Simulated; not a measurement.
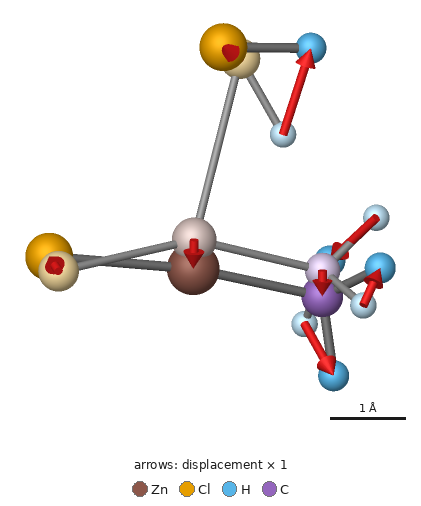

A relaxation of CH4Cl2Zn (started from a transition state, displaced along its imaginary mode). The starting structure is drawn faded, the final one solid; red arrows show the displacements, at their true length. The two geometries are superimposed by the best rigid fit.

Style: ball-and-stick. Shown at a tilt.

Computed with RKS PBE0-D4/def2-TZVP. (force threshold 0.005 eV/Å; at most 200 steps)

### Describe the change and its energy.

The atom that moves furthest after the best rigid fit is an H atom (1.24 Å). Largest moves by element: H 1.24 Å, Cl 0.64 Å, Zn 0.41 Å, C 0.36 Å. Some distances before and after: H–Zn 2.044 → 3.415 Å, Cl–Zn 2.626 → 3.021 Å, Cl–H 1.184 → 1.281 Å, C–H 1.123 → 1.092 Å. Bond angles that change, for instance: Zn–C–H 127.8° → 110.2°, Cl–Zn–C 156.1° → 173.3°, Zn–C–H 103.6° → 111.1°. After 30 accepted moves (34 points after the start) the energy has fallen by 72.7 kJ/mol. Largest force component: 4.8 eV/Å at the start, 0.00075 eV/Å at the end. The line search rejected the trial steps at points 13, 19, 22, 32 of the run, counted from 0. Cost: 2.6 min on 8 threads of Intel Xeon @ 2.50GHz (shared host).
